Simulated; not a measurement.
# Geometry relaxation, with input and output: Cd

- system: Cd (1 atom in the cell)
- method: DFT PBE, scalar-relativistic, plane waves, PAW, no spin polarisation

The structure was made by a generator, so it may or may not be a known phase. Figures and captions count atoms from 1; the log counts them from 0 in places.

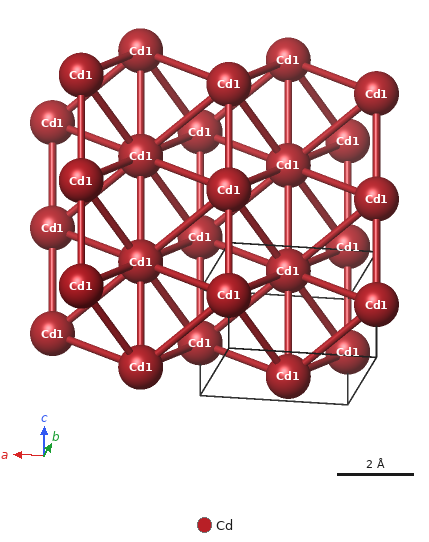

Fig. 1: The input geometry (ball-and-stick view of the cell 2 times as large as that of the calculation, set on its symmetry axes, repeated 2 × 1 × 3, seen at an oblique angle; atoms are numbered from 1 in the order of the input). Near neighbours in the crystal (not all of them lie inside the picture): Cd has 10 Cd at 2.95 to 3.18 Å.

The input:
```yaml
crystal:
  lattice:
    - [-1.988965, 1.988965, 1.4733501]
    - [1.988965, -1.988965, 1.4733501]
    - [1.988965, 1.988965, -1.4733501]
  atoms:
    - { symbol: Cd, position: [0.5, 0.5, 0.0] }
basis:
  ecutwfc: 420
kpoints:
  mp_grid: { grid: [24, 24, 24] }
hamiltonian:
  xc: pbe
scf:
  occupations: { method: gaussian, width: 0.1 }
output:
  forces: true
  stress: true
  eigenvalues: true
relax:
  adjacent_minimum: "off"
  f_tol: 0.01
  max_steps: 80
  cell: { stress_tol: 0.05 }
```

Machine: 1 thread of Arm Neoverse V2, 128 GiB of memory available, shared host.

Launched with:
```bash
dft run input.yaml --threads 1 --pin off --max-ram 3072MiB --backend cpu --events-out ev --progress --plain --runs-dir out
```

Log:
```
Engine: dft, aarch64-unknown-linux-gnu
Pseudopotentials: kind: paw
Pseudopotential: Cd, paw, valence charge 20, recommended cutoff 420 eV (normal), Cd.paw
Functional definition: PBE
  parameter kappa = 0.804
  parameter beta = 0.06672455060314922
  exchange = pbe_x(kappa = kappa, mu = beta*pi^2/3)
  correlation = pbe_c(beta = beta)
Crystal: 1 atoms, lattice volume = 23.314 Å³
Basis set: ecut = 420 eV, 457 PW (Γ), exchange–correlation on 48×48×48 points (8 copies of the dense FFT grid, shifted against one another)
Bands: 14, of which v1, the nominal top of the filled ones, is band 10 counted from 1 (9 counted from 0)
Symmetry: 16 space group operations
Space group: I4/mmm (ITA 139), of the structure as read, at distance tolerance 2.9e-5 Å
k-points: 1063 of 13824
Non-local potential: Cd, projectors of the file, l = 0: 3, l = 1: 2, l = 2: 2, l = 3: 1
PAW form: soft (Blöchl's): semilocal exchange-correlation on the pseudo side does not see the compensation charge
PAW one-centre angular grid: Cd, 590 points (default); XC on 64 Gauss nodes
Initial density: superposition of atomic densities (neutral atoms: chi_scale 0, normalization atom), corrected by the library's trained network
Initial wavefunctions: pseudopotential atomic-orbital guess
Functional: x = pbe(κ = 0.804, μ = 0.2195149727645171), c = pbe(β = 0.06672455060314922)
SCF iter   1: F=—  HF=-8254.452923 eV  |F-HF|=—  |Δ(HF+E_count)|=         —  Δρ=5.91e-4  dr2=8.57e-5  ethr=1.77e-3  ⟨swp⟩=5.2  Hψ=75216  notcnv=0
preconditioner: auto → Kerker (q_TF=auto, 2.659 Å⁻¹)  [metal: Δε(μ)=0.002 eV  Ē_g=16.106 eV  σ=0.100 eV  W_gap=0.01  n_scr=12 (ndim 8)  ℏωp=26.6 eV  f_vac=0.000  D(μ)=0.31/eV (n_scr^D=0)]
SCF iter   2: F=—  HF=-8254.453081 eV  |F-HF|=—  |Δ(HF+E_count)|=   1.58e-4  Δρ=3.87e-4  dr2=4.08e-5  ethr=4.29e-7  ⟨swp⟩=2.3  Hψ=31655  notcnv=0
SCF iter   3: F=—  HF=-8254.453076 eV  |F-HF|=—  |Δ(HF+E_count)|=   5.48e-6  Δρ=8.19e-5  dr2=1.68e-6  ethr=2.04e-7  ⟨swp⟩=2.3  Hψ=21272  notcnv=0
SCF iter   4: F=—  HF=-8254.453076 eV  |F-HF|=—  |Δ(HF+E_count)|=   1.27e-7  Δρ=3.89e-5  dr2=2.49e-7  ethr=8.41e-9  ⟨swp⟩=2.1  Hψ=21656  notcnv=0
iter 5 did not close the SCF: its close was put off for the readings that it lacked (scf_convergence_deferred on its scf_iter line)
SCF iter   5: F=-8254.453076 eV  HF=-8254.453076 eV  |F-HF|=1.24e-8  |Δ(HF+E_count)|=   4.02e-8  Δρ=1.09e-5  dr2=1.90e-8  ethr=1.24e-9  ⟨swp⟩=2.7  Hψ=24722  notcnv=0
SCF iter   6: F=-8254.453076 eV  HF=-8254.453076 eV  |F-HF|=5.57e-10  |Δ(HF+E_count)|=   1.38e-8  Δρ=2.56e-6  dr2=1.60e-9  ethr=9.49e-11  ⟨swp⟩=2.1  Hψ=45273  notcnv=0
SCF 1 converged in 6 iterations: F = -8254.453076 eV  dr2 = 1.60e-9
  greatest PAW one-centre occupation: 1.000 electrons in one spin orbital (limit 2), on the Cd atom at site 0 (counted from 0), in its partial waves of l = 0
relax step   1: F+E_penalty+E_count = -8254.45307587 eV  Δ(F+E_penalty+E_count) = +0.000e0 eV  max|allowed force component| = 0.000e0 eV/Å  Δτ_max = 0.0000 Å  P = -0.006 GPa  Ω = 23.314 Å³  (6 SCF iters, dr2 threshold 1.00e-7 eV, accepted)
Initial density: handed on by an earlier stage of this run
Initial wavefunctions: pseudopotential atomic-orbital guess (no wavefunctions were taken with the density)
iter 1 solved again at ethr=6.92e-10 eV; its pass at ethr=3.10e-3 eV (dr2=1.38e-7 eV) is discarded
SCF iter   1: F=—  HF=-8254.453076 eV  |F-HF|=—  |Δ(HF+E_count)|=         —  Δρ=2.55e-6  dr2=1.59e-9  ethr=6.92e-10  ⟨swp⟩=3.8  Hψ=118924  notcnv=0
preconditioner: auto → Kerker (q_TF=auto, 2.659 Å⁻¹)  [metal: Δε(μ)=0.008 eV  Ē_g=16.106 eV  σ=0.100 eV  W_gap=0.05  n_scr=12 (ndim 8)  ℏωp=26.6 eV  f_vac=0.000  D(μ)=0.31/eV (n_scr^D=0)]
SCF iter   2: F=—  HF=-8254.453076 eV  |F-HF|=—  |Δ(HF+E_count)|=   1.04e-7  Δρ=1.77e-6  dr2=8.13e-10  ethr=7.97e-12  ⟨swp⟩=1.1  Hψ=15597  notcnv=0
SCF iter   3: F=—  HF=-8254.453076 eV  |F-HF|=—  |Δ(HF+E_count)|=  4.55e-10  Δρ=4.78e-7  dr2=7.50e-11  ethr=4.07e-12  ⟨swp⟩=1.9  Hψ=15905  notcnv=0
SCF iter   4: F=-8254.453076 eV  HF=-8254.453076 eV  |F-HF|=0.00e0  |Δ(HF+E_count)|=  2.36e-11  Δρ=1.21e-7  dr2=2.92e-12  ethr=1.00e-12  ⟨swp⟩=3.8  Hψ=57963  notcnv=0
SCF 2 converged in 4 iterations: F = -8254.453076 eV  dr2 = 2.92e-12
relax step   2: F+E_penalty+E_count = -8254.45307587 eV  Δ(F+E_penalty+E_count) = -2.856e-10 eV  max|allowed force component| = 0.000e0 eV/Å  Δτ_max = 0.0000 Å  P = -0.006 GPa  Ω = 23.314 Å³  stress off target by 7.67e-3 GPa  SCF on the basis re-selected at this cell (its energy is not comparable with the rows above)  (4 SCF iters)
```

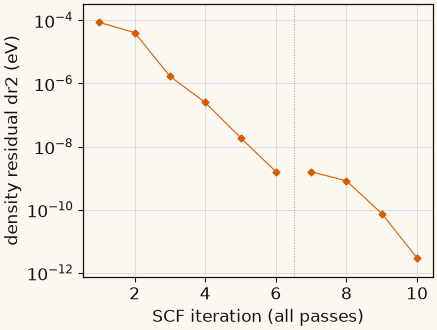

Fig. 2: Convergence of the self-consistent field: density residual dr2 against the SCF iteration. The dotted lines part the SCF passes of the relaxation: geometry steps, rejected trials and re-solves on a re-selected basis. The passes take 6 and 4 iterations.

```
basis re-selected at this cell: Δ(F+E_penalty+E_count) = -2.856e-10 eV, ΔP = +0.000 GPa vs the last step (what re-selecting the basis moved, of the pressure what is left beyond the Pulay correction that the steps carried, after the strain that the cell walked since its last selection, with what the two solves' SCF thresholds leave and, on support functions, any second-order correction that the steps lacked; it is no measure of the basis error at this ecutwfc). This SCF's stress stands 7.67e-3 GPa from its target on what of the cell is left free (relax.cell.stress_tol is 5.00e-2 GPa) and its largest allowed force component is 0.00e0 eV/Å (relax.f_tol is 1.00e-2 eV/Å): within both
SCF converged after 4 iterations
Free energy (F): -8254.453076 eV
Harris-Foulkes:  -8254.453076 eV  (|F-HF|=0.00e0)
Internal energy: -8254.451539 eV  (E = F + TS)
E sigma→0 (E₀):  -8254.452308 eV
Entropy (-TS):   -0.001537 eV (-1.537 meV/atom)
Fermi energy:    13.214521 eV
--- Per-component energies (eV) ---
  E_band       = -419.617880
  E_kinetic    = 504.593744
  E_local      = -3073.646211  (includes V_loc(G=0)·N_el)
  E_nonlocal   = 32.023867
  E_hartree    = 1438.885139
  E_xc         = -176.975590
  E_vxc        = -221.956192  (∫ρ·V_xc dr)
  E_paw        = -4082.088562  (= ΣΔE_a)
  E_vpaw       = -538.403378  (= ΣTr[D̂ρ^β])
  E_aug_tail   = 0.000013  (compensation charges beyond the density's cutoff)
  E_ewald      = -2897.243939
  E_smearing   = -0.001537  (= −TS)
  E_closure    = -0.000000  (closes the sum)
  Σ components = -8254.453076   (vs F -8254.453076, Δ=0.00e0)
--- Forces (eV/Å), atoms counted from 1 ---
  atom   1  Cd    -0.00000000    -0.00000000     0.00000000
  max |Σ_I F_I| component: 5.05e-29 eV/Å
--- Stress (GPa, compression-positive) ---
       -0.004987       0.000000       0.000000
        0.000000      -0.004987       0.000000
        0.000000       0.000000      -0.007671
  P = ⅓ Tr σ = -0.0059 GPa (-0.059 kbar)
--- Band table (eV; the first three rows and the last of 1063) ---
  k-point 0: bands = ["-89.6761", "-50.7158", "-50.7158", "-50.6949", "3.8773", "4.0343", "4.5360", "4.5360", "4.8483", "4.9547", "24.1272", "24.1272", "28.0887", "28.6148"]
  k-point 1: bands = ["-89.6761", "-50.7162", "-50.7158", "-50.6950", "3.8836", "4.0302", "4.5342", "4.5447", "4.8437", "4.9922", "23.6464", "24.1735", "28.2234", "28.9454"]
  k-point 2: bands = ["-89.6760", "-50.7174", "-50.7157", "-50.6952", "3.8991", "4.0203", "4.5291", "4.5701", "4.8302", "5.1060", "22.5769", "24.3113", "28.2927", "29.8306"]
  k-point 1062: bands = ["-89.6733", "-50.7368", "-50.7368", "-50.7044", "3.4907", "3.7882", "5.0197", "5.0197", "5.0871", "14.5785", "14.5785", "16.0056", "19.2842", "22.4665"]
--- Relaxed structure (1 steps of the walk, 1 accepted, 1 SCFs on fresh bases) ---
  F+E_penalty+E_count = -8254.45307587 eV   max|allowed force component| = 0.000e0 eV/Å   (the final SCF, on the basis selected at the relaxed cell)
  cell:  # Å, volume = 23.3142 Å³
    - [-1.988965, 1.988965, 1.4733501]
    - [1.988965, -1.988965, 1.4733501]
    - [1.988965, 1.988965, -1.4733501]
  atoms:
    - { symbol: Cd, position: [0.49999999999999994, 0.49999999999999994, 0.0] }
```

Trajectory as extended XYZ (Å, eV, eV/Å), 2 frames, from step=1 to step=2:
```
1
Lattice="-1.9890 1.9890 1.4733 1.9890 -1.9890 1.4733 1.9890 1.9890 -1.4733" Properties=species:S:1:pos:R:3:forces:R:3 step=1 energy=-8254.45308 pressure_GPa=-0.01
Cd    0.0000    0.0000    1.4733    0.0000   0.0000   0.0000
1
Lattice="-1.9890 1.9890 1.4733 1.9890 -1.9890 1.4733 1.9890 1.9890 -1.4733" Properties=species:S:1:pos:R:3:forces:R:3 step=2 energy=-8254.45308 pressure_GPa=-0.01
Cd    0.0000    0.0000    1.4733    0.0000   0.0000   0.0000
```

Results in brief:

```json
{"quantity": "outcome", "value": "converged"}
{"quantity": "space group (tolerance 0.01 Å)", "value": "I4/mmm (139)"}
{"quantity": "electrons treated", "value": "20"}
{"quantity": "free energy", "value": "−8254.4531 eV"}
{"quantity": "Fermi energy", "value": "13.215 eV"}
{"quantity": "gap on the k-point mesh", "value": "none (metallic)"}
{"quantity": "pressure", "value": "−0.01 GPa"}
{"quantity": "final volume", "value": "23.31 Å³"}
{"quantity": "largest force (length of the vector) at the end", "value": "under 0.001 eV/Å"}
{"quantity": "final cell", "value": "a = 3.175 Å, b = 3.175 Å, c = 3.175 Å, α = 102.43°, β = 102.43°, γ = 124.71°"}
{"quantity": "wall time", "value": "32 s"}
{"quantity": "peak memory", "value": "0.6 GiB"}
```
